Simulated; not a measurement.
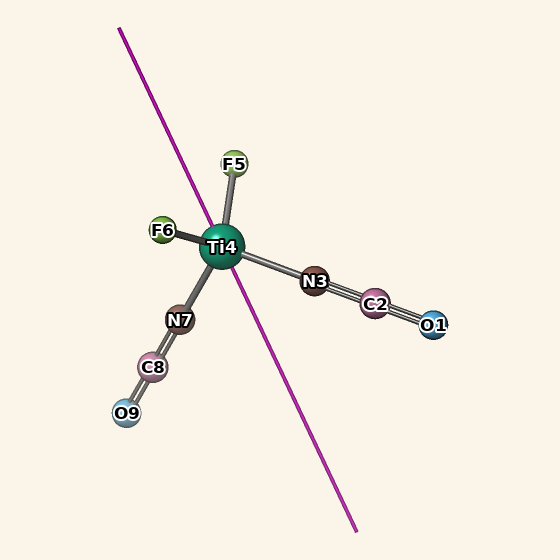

A line through the centre of mass is drawn in. Distant atoms are faded towards the background colour. The species is neutral and a spin singlet. Computed geometry: PBE-D4/def2-SVP optimisation. No frequency run is at hand to confirm it as a minimum.

Is the line a proper rotation axis of the structure, and of what order?

Answer. Yes, a C2 axis. A turn by 180° leaves Ti4 in place and moves O1 ↔ O9; C2 ↔ C8; N3 ↔ N7; F5 ↔ F6. The point group is C2v.

Cost: the run behind this (9 atoms in its input) took 58 s of wall time on 2 threads of AMD EPYC 7R13. The host was shared, and the program was a development build.
